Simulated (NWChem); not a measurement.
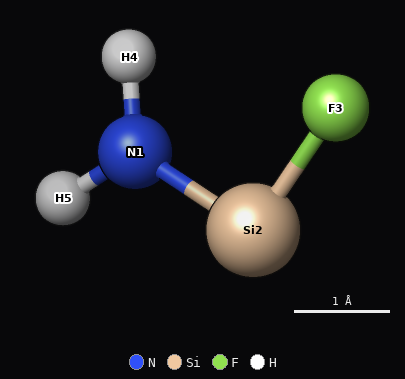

The structure as given in the input (ball-and-stick view, seen at a tilt; atoms are numbered from 1 in the order of the input).

# Single-point calculation of SiNH2F

SiNH2F, computed with B3LYP/pcseg-1, RKS, dispersion D3(BJ) (NWChem 7.3.0).

**What the program printed**
```
Northwest Computational Chemistry Package (NWChem) 7.3.0
             --------------------------------------------------------

           Job information
           ---------------

    nwchem branch   = 7.3.0
    use scalapack   = T
    input           = run.nw
    prefix          = run.
    data base       = ./run.db
    status          = startup
    nproc           =        1

           Memory information
           ------------------

    heap     =     28835838 doubles =      220.0 Mbytes
    stack    =    115343355 doubles =      880.0 Mbytes
    global   =    144179200 doubles =     1100.0 Mbytes (distinct from heap & stack)
    total    =    288358393 doubles =     2200.0 Mbytes
    verify   = yes
    hardfail = no

           Directory information
           ---------------------

  0 permanent = .
  0 scratch   = .

                                NWChem Input Module
                                -------------------

                             Geometry "geometry" -> ""
                             -------------------------

 Output coordinates in a.u. (scale by  1.000000000 to convert to a.u.)

  No.       Tag          Charge          X              Y              Z
 ---- ---------------- ---------- -------------- -------------- --------------
    1 N                    7.0000     0.51247483    -2.61315108    -6.40101261
    2 Si                  14.0000     0.70301591    -0.85434518    -9.08720160
    3 F                    9.0000     1.20218707     1.88354672    -7.80213115
    4 H                    1.0000     0.69094056    -1.92831433    -4.62769361
    5 H                    1.0000     0.20138811    -4.49238922    -6.43924177

      Atomic Mass
      -----------

      N                 14.003070
      Si                27.976930
      F                 18.998400
      H                  1.007825

 Effective nuclear repulsion energy (a.u.)     101.7761236364

            Nuclear Dipole moment (a.u.)
            ----------------------------
        X                 Y               Z
 ---------------- ---------------- ----------------
    25.1415588500   -19.7216731500  -253.3140264000

            XYZ format geometry
            -------------------
     5
 geometry
 N                     0.27119002    -1.38282010    -3.38727024
 Si                    0.37202003    -0.45210003    -4.80874034
 F                     0.63617005     0.99673007    -4.12871030
 H                     0.36563002    -1.02042007    -2.44887017
 H                     0.10657001    -2.37727017    -3.40750025

 ==============================================================================
                                internuclear distances
 ------------------------------------------------------------------------------
       center one      |      center two      | atomic units |       a.u.
 ------------------------------------------------------------------------------
    2 Si               |   1 N                |     3.21641  |     3.21641
    3 F                |   2 Si               |     3.06539  |     3.06539
    4 H                |   1 N                |     1.90932  |     1.90932
    5 H                |   1 N                |     1.90520  |     1.90520
 ------------------------------------------------------------------------------
                         number of included internuclear distances:          4
 ==============================================================================

 ==============================================================================
                                 internuclear angles
 ------------------------------------------------------------------------------
        center 1       |       center 2       |       center 3       |  degrees
 ------------------------------------------------------------------------------
    2 Si               |   1 N                |   4 H                |   125.03
    2 Si               |   1 N                |   5 H                |   122.16
    4 H                |   1 N                |   5 H                |   112.81
    1 N                |   2 Si               |   3 F                |    98.51
 ------------------------------------------------------------------------------
                            number of included internuclear angles:          4
 ==============================================================================

 Summary of "ao basis" -> "" (spherical)
 ------------------------------------------------------------------------------
       Tag                 Description            Shells   Functions and Types
 ---------------- ------------------------------  ------  ---------------------
 *                          pcseg-1                   on all atoms

                                 NWChem DFT Module
                                 -----------------

                      Basis "ao basis" -> "ao basis" (spherical)
                      -----
  [basis functions not shown]

 Summary of "ao basis" -> "ao basis" (spherical)
 ------------------------------------------------------------------------------
       Tag                 Description            Shells   Functions and Types
 ---------------- ------------------------------  ------  ---------------------
 N                          pcseg-1                  6       14   3s2p1d
 Si                         pcseg-1                  8       18   4s3p1d
 F                          pcseg-1                  6       14   3s2p1d
 H                          pcseg-1                  3        5   2s1p

  Caching 1-el integrals
   Time after variat. SCF:      0.2

     ---------------------------------------------
      Total Density - Mulliken Population Analysis
     ---------------------------------------------

    Atom       Charge   Shell Charges
 -----------   ------   -------------------------------------------------------
    1 N    7     7.87   2.00  0.88  0.62  2.66  1.71  0.00
    2 Si  14    13.06   2.00  2.00  1.09  0.74  5.99  0.93  0.15  0.15
    3 F    9     9.63   2.00  0.97  0.97  3.63  2.07  0.00
    4 H    1     0.73   0.60  0.09  0.04
    5 H    1     0.71   0.60  0.07  0.04
   Time prior to 1st pass:      0.2

           Memory utilization after 1st SCF pass:
           Heap Space remaining (MW):        0.00                  88
          Stack Space remaining (MW):      115.34           115342900

   convergence    iter        energy       DeltaE   RMS-Dens  Diis-err    time
 ---------------- ----- ----------------- --------- --------- ---------  ------
 d= 0,ls=0.0,diis     1   -445.2742555200 -5.47D+02  1.95D-02  5.70D-01     0.7
 d= 0,ls=0.0,diis     2   -445.2172214683  5.70D-02  1.03D-02  1.28D+00     1.2
 d= 0,ls=0.0,diis     3   -445.3335891517 -1.16D-01  1.04D-03  1.13D-02     1.7
 d= 0,ls=0.0,diis     4   -445.3344114749 -8.22D-04  4.72D-04  9.48D-04     2.1
 d= 0,ls=0.0,diis     5   -445.3344765129 -6.50D-05  1.73D-04  3.57D-04     2.6
  Resetting Diis
 d= 0,ls=0.0,diis     6   -445.3345151179 -3.86D-05  2.06D-05  4.47D-07     3.1
 d= 0,ls=0.0,diis     7   -445.3345151732 -5.53D-08  8.16D-06  4.32D-08     3.6
 d= 0,ls=0.0,diis     8   -445.3345151738 -5.55D-10  3.58D-06  4.87D-08     4.1

         Total DFT energy =     -445.334515173761
      One electron energy =     -818.853964639143
           Coulomb energy =      310.844988369133
    Exchange-Corr. energy =      -39.096883125822
 Nuclear repulsion energy =      101.776123636434

    Dispersion correction =       -0.004779414363

 Numeric. integr. density =       31.999999753300

     Total iterative time =      3.9s

     ---------------------------------------------
      Total Density - Mulliken Population Analysis
     ---------------------------------------------

    Atom       Charge   Shell Charges
 -----------   ------   -------------------------------------------------------
    1 N    7     7.49   1.99  0.83  0.61  2.53  1.52  0.01
    2 Si  14    13.45   2.00  1.99  1.13  0.65  5.98  1.31  0.16  0.22
    3 F    9     9.43   2.00  0.94  0.99  3.44  2.05  0.01
    4 H    1     0.82   0.71  0.07  0.04
    5 H    1     0.81   0.72  0.06  0.04

     -------------------------------------------
      Total Density - Lowdin Population Analysis
     -------------------------------------------

    Atom       Charge   Shell Charges
 -----------   ------   -------------------------------------------------------
    1 N    7     7.37   1.99  0.69  0.51  2.35  1.80  0.03
    2 Si  14    13.55   2.00  1.95  0.87  0.72  5.88  1.38  0.44  0.32
    3 F    9     9.32   1.99  0.93  0.86  3.33  2.19  0.01
    4 H    1     0.89   0.60  0.19  0.10
    5 H    1     0.88   0.61  0.18  0.10

 Task  times  cpu:        4.1s     wall:        4.1s
 Total times  cpu:        4.1s     wall:        4.1s
```

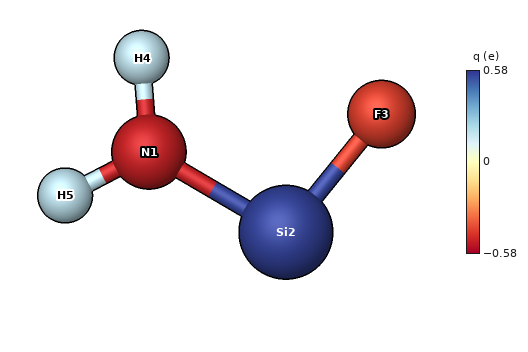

Mulliken charges, as the colour of each atom (ball-and-stick view, seen on its broad side; atoms are numbered from 1 in the order of the input). By element: N −0.49, Si +0.55, F −0.43 and H +0.18 to +0.19 e.

This output came from the following input.

**The input**
```
start run
memory stack 880 mb heap 220 mb global 1100 mb
charge 0

geometry units bohr noautosym nocenter noautoz
   N   0.51247483 -2.61315108 -6.40101261
   Si  0.70301591 -0.85434518 -9.08720160
   F   1.20218707  1.88354672 -7.80213115
   H   0.69094056 -1.92831433 -4.62769361
   H   0.20138811 -4.49238922 -6.43924177
end

basis spherical bse
   * library pcseg-1
end

dft
   xc b3lyp
   disp vdw 4
   grid fine
   convergence energy 1e-08
   iterations 100
   mulliken
   print low
end

task dft
```

Launched with:
```bash
nwchem run.nw > run.out
```

**Key numbers**

```json
{"quantity": "outcome", "value": "converged"}
{"quantity": "total energy", "value": "−445.334515 hartree"}
{"quantity": "dispersion energy", "value": "−0.004779 hartree"}
{"quantity": "hardware", "value": "1 thread of Intel Xeon (Emerald Rapids), 16 GiB of memory available, shared host"}
{"quantity": "wall time", "value": "4.8 s"}
{"quantity": "peak memory", "value": "0.11 GiB"}
```
